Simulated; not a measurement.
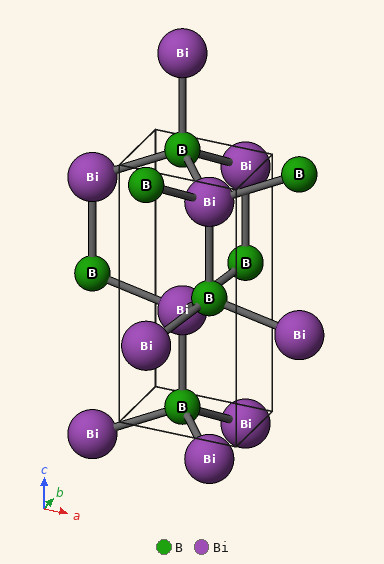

The figure gives a ball-and-stick picture of the atoms, viewed slightly off an axis. The parallelepiped is the conventional unit cell. The bonded neighbours beyond the faces are included.

BiB, wurtzite, space group P6_3mc (No. 186), a = 3.866 Å, b = 3.866 Å, c = 6.375 Å, α = 90.00°, β = 90.00°, γ = 120.00°. The cell started as a structure type filled with these elements by a generator (whether the compound takes this form wasn't checked). Earlier steps of the study may have refined or changed the cell and positions. It was run through an electronic-structure code as a DFT input.

This one geometry was computed with an electronic-structure code (DFT, plane waves, PAW) at three levels of theory: HSE06, PBE and r2SCAN. It was relaxed beforehand with r2SCAN.

Question: Which level gives the highest pressure at this volume, and what does that say about its equilibrium volume?

Answer: Highest: PBE (1.3 GPa), which points to the largest equilibrium volume. Lowest, with the smallest volume: HSE06 (-1.7 GPa). Levels within 0.5 GPa of each other can't be told apart.

Question: How does the band gap change with the level of theory?

Answer: PBE: a gap of 0.09 eV, direct; r2SCAN: a gap of 0.20 eV, direct; HSE06: a gap of 0.59 eV, direct.

Question: Collect the results in a table.

Answer:
| level | cutoff (eV) | k-mesh of the run's cell | gap (eV) | pressure (GPa) |
| --- | --- | --- | --- | --- |
| HSE06 | 420 | 6×6×4 | 0.59 | -1.7 |
| PBE | 420 | 12×12×4 | 0.09 | 1.3 |
| r2SCAN | 500 | 12×12×4 | 0.20 | 0.0 |

Gaps are taken on the k-mesh, the band path or extra points of each run.

Wall time of the runs with 4 atoms in the input: PBE single point, 4.6 s; r2SCAN single point, 11 s; HSE06 single point, 98 s. They ran on 2 threads (processor not recorded). The times give a sense of scale, and aren't a controlled comparison. The program was a development build.
